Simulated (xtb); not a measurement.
# Geometry relaxation, with input and output: SnH3S (part 1 of 2)

SnH3S, multiplicity 2, SMILES [SH][SnH2], computed with GFN0-xTB (xtb 6.7.1).

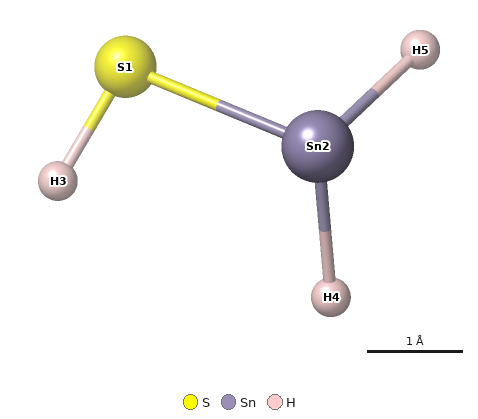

The structure as given in the input (ball-and-stick view, seen at a tilt; atoms are numbered from 1 in the order of the input). Sticks mark near contacts. Bond lengths as drawn: H–S 1.40 Å, H–Sn 1.78 to 1.79 Å and S–Sn 2.45 Å.

### Input (mol.xyz)
```
5
H3SSn
S      0.98896000    -0.75144000     1.00453000
Sn     0.05018000     0.25205000    -1.02727000
H     -0.02275000    -1.70134000     1.17989000
H     -1.66897000     0.32209000    -0.55414000
H      0.61990000     1.89370000    -0.58672000
```

Run on 1 thread of Intel Xeon @ 2.70GHz, 189 GiB of memory available, shared host.

Launch command:
```bash
xtb mol.xyz --opt loose --uhf 1 --gfn 0 > run.log
```

### What the program printed
```
* xtb version 6.7.1
   ID    Z sym.   atoms
    1   16 S      1
    2   50 Sn     2
    3    1 H      3-5

           -------------------------------------------------
          |                Calculation Setup                |
           -------------------------------------------------

          program call               : xtb mol.xyz --opt loose --uhf 1 --gfn 0
          coordinate file            : mol.xyz
          omp threads                :                     1

           -------------------------------------------------
          |                 G F N 0 - x T B                 |
           -------------------------------------------------

      * Hamiltonian:
        H0-scaling (s, p, d)           2.000000    2.486800    2.270000
        zeta-weighting                 1.000000
      * Dispersion:
        s8                             2.850000
        a1                             0.800000
        a2                             4.600000
        s9                             0.000000
      * Repulsion:
        kExp                           1.500000
        rExp                           1.000000
      * Coulomb:
        alpha                          0.000000
        third order                    atomic
        anisotropic                    false
      * Polar bond correction:
        rad-shift                      0.053700
        strength                      -0.012900
        en-exp                         3.484700
        en-scale                       0.509700

          ...................................................
          :                      SETUP                      :
          :.................................................:
          :  # basis functions                  26          :
          :  # atomic orbitals                  24          :
          :  # shells                           12          :
          :  # electrons                        13          :
          :  electronic temp.          300.0000000     K    :
          :  accuracy                    1.0000000          :
          :  -> integral cutoff          0.2500000E+02      :
          :  -> integral neglect         0.1000000E-07      :
          ...................................................
  Checking positiv definite overlap ...  done.

         #    Occupation            Energy/Eh            Energy/eV
      -------------------------------------------------------------
         1        2.0000           -0.7884087             -21.4537
         2        2.0000           -0.7381646             -20.0865
         3        2.0000           -0.5271812             -14.3453
         4        2.0000           -0.5029818             -13.6868
         5        2.0000           -0.4742960             -12.9063
         6        2.0000           -0.4330110             -11.7828
         7        1.0000           -0.4043269             -11.0023 (HOMO)
         8                         -0.2097251              -5.7069 (LUMO)
         9                         -0.1877444              -5.1088
        10                         -0.1818356              -4.9480
        11                         -0.1098936              -2.9904
        12                         -0.1061342              -2.8881
       ...                                ...                  ...
        24                          0.8647667              23.5315
      -------------------------------------------------------------
                  HL-Gap            0.1946018 Eh            5.2954 eV
             Fermi-level            0.0000000 Eh            0.0000 eV

 EHT (total)                   0 d,  0 h,  0 min,  0.002 sec
 EHT setup                      ...        0 min,  0.000 sec (  3.505%)
 Coordination number            ...        0 min,  0.000 sec (  1.482%)
 EEQ model density              ...        0 min,  0.000 sec (  1.428%)
 D4 Dispersion                  ...        0 min,  0.000 sec (  5.065%)
 Integral evaluation            ...        0 min,  0.001 sec ( 26.580%)
 Cholesky factorization         ...        0 min,  0.000 sec (  0.974%)
 Zeroth order Hamiltonian       ...        0 min,  0.000 sec ( 11.738%)
 Gradient calculation           ...        0 min,  0.001 sec ( 41.740%)

         :::::::::::::::::::::::::::::::::::::::::::::::::::::
         ::                     SUMMARY                     ::
         :::::::::::::::::::::::::::::::::::::::::::::::::::::
         :: total energy              -7.332391856917 Eh    ::
         :: gradient norm              0.038431313618 Eh/a0 ::
         :: HOMO-LUMO gap              5.295385789652 eV    ::
         ::.................................................::
         :: H0 energy                 -7.332413376308 Eh    ::
         :: repulsion energy           0.014415047965 Eh    ::
         :: electrostat energy        -0.013552082815 Eh    ::
         :: -> Gsolv                   0.000000000000 Eh    ::
         ::    -> Gsasa                0.000000000000 Eh    ::
         ::    -> Gshift               0.000000000000 Eh    ::
         :: dispersion energy         -0.000841445759 Eh    ::
         :: short-range corr.          0.000000000000 Eh    ::
         :: add. restraining           0.000000000000 Eh    ::
         :: total charge               0.000000000000 e     ::
         :::::::::::::::::::::::::::::::::::::::::::::::::::::

      -----------------------------------------------------------
     |                   =====================                   |
     |                        A N C O P T                        |
     |                   =====================                   |
     |               Approximate Normal Coordinate               |
     |                Rational Function Optimizer                |
      -----------------------------------------------------------
      -----------------------------------------------------------
     |                   =====================                   |
     |                        A N C O P T                        |
     |                   =====================                   |
     |               Approximate Normal Coordinate               |
     |                Rational Function Optimizer                |
      -----------------------------------------------------------

          ...................................................
          :                      SETUP                      :
          :.................................................:
          :   optimization level             loose          :
          :   max. optcycles                   200          :
          :   ANC micro-cycles                  20          :
          :   degrees of freedom                 9          :
          :.................................................:
          :   RF solver                   davidson          :
          :   write xtbopt.log                true          :
          :   linear?                        false          :
          :   energy convergence         0.5000000E-04 Eh   :
          :   grad. convergence          0.4000000E-02 Eh/α :
          :   maxmium RF displ.          1.0000000          :
          :   Hlow (freq-cutoff)         0.1000000E-01      :
          :   Hmax (freq-cutoff)         5.0000000          :
          :   S6 in model hess.         20.0000000          :
          ...................................................

generating ANC from exact Hessian ...
Using Lindh-Hessian (1995)
 Shifting diagonal of input Hessian by    1.0309582217305650E-002
 Lowest  eigenvalues of input Hessian
    0.010000    0.000000    0.000000    0.000000    0.000000    0.000000
    0.000000    0.010811    0.011166    0.011477    0.012936    0.062808
    0.110809    0.133478    0.645501
 Highest eigenvalues
    0.011477    0.012936    0.062808    0.110809    0.133478    0.645501

........................................................................
.............................. CYCLE    1 ..............................
........................................................................
     Diagonalization            ...        0 min,  0.000 sec
 * total energy  :    -7.3323919 Eh     change        0.0000000E+00 Eh
   gradient norm :     0.0384237 Eh/α   predicted     0.0000000E+00 (   0.00%)
   displ. norm   :     0.6769743 α      lambda       -0.1405864E-01
   maximum displ.:     0.6117960 α      in ANC's #4, #3, #6, ...

........................................................................
.............................. CYCLE    2 ..............................
........................................................................
     Diagonalization            ...        0 min,  0.000 sec
 * total energy  :    -7.3366531 Eh     change       -0.4261261E-02 Eh
   gradient norm :     0.0368673 Eh/α   predicted    -0.1025082E-01 ( 140.56%)
   displ. norm   :     0.2417132 α      lambda       -0.6693495E-02
   maximum displ.:     0.1584816 α      in ANC's #6, #3, #7, ...

........................................................................
.............................. CYCLE    3 ..............................
........................................................................
     Diagonalization            ...        0 min,  0.000 sec
 * total energy  :    -7.3388234 Eh     change       -0.2170322E-02 Eh
   gradient norm :     0.0141926 Eh/α   predicted    -0.3542281E-02 (  63.21%)
   displ. norm   :     0.2525381 α      lambda       -0.2178654E-02
   maximum displ.:     0.1892115 α      in ANC's #4, #6, #3, ...

........................................................................
.............................. CYCLE    4 ..............................
........................................................................
     Diagonalization            ...        0 min,  0.000 sec
 * total energy  :    -7.3390405 Eh     change       -0.2170374E-03 Eh
   gradient norm :     0.0112551 Eh/α   predicted    -0.1158801E-02 ( 433.92%)
   displ. norm   :     0.1346361 α      lambda       -0.1135393E-02
   maximum displ.:     0.0829005 α      in ANC's #4, #5, #2, ...

........................................................................
.............................. CYCLE    5 ..............................
........................................................................
     Diagonalization            ...        0 min,  0.000 sec
 * total energy  :    -7.3395757 Eh     change       -0.5352221E-03 Eh
   gradient norm :     0.0033682 Eh/α   predicted    -0.5779858E-03 (   7.99%)
   displ. norm   :     0.0952113 α      lambda       -0.1748521E-03
   maximum displ.:     0.0532948 α      in ANC's #3, #5, #1, ...

........................................................................
.............................. CYCLE    6 ..............................
........................................................................
     Diagonalization            ...        0 min,  0.000 sec
 * total energy  :    -7.3396071 Eh     change       -0.3135097E-04 Eh
   gradient norm :     0.0026252 Eh/α   predicted    -0.8822004E-04 ( 181.39%)
   displ. norm   :     0.0564503 α      lambda       -0.9271547E-04
   maximum displ.:     0.0400828 α      in ANC's #1, #5, #3, ...

   *** GEOMETRY OPTIMIZATION CONVERGED AFTER 6 ITERATIONS ***

------------------------------------------------------------------------
 total energy gain   :        -0.0072152 Eh       -4.5276 kcal/mol
 total RMSD          :         0.2860414 a0        0.1514 Å
 total power (kW/mol):        -3.1572481 (step)-1442.0813 (real)
```

Cost: the xtb run behind this (5 atoms in its input) needed 0.07 s on one thread of Intel Xeon at 2.7 GHz. The machine was shared with other jobs, which can slow a run.
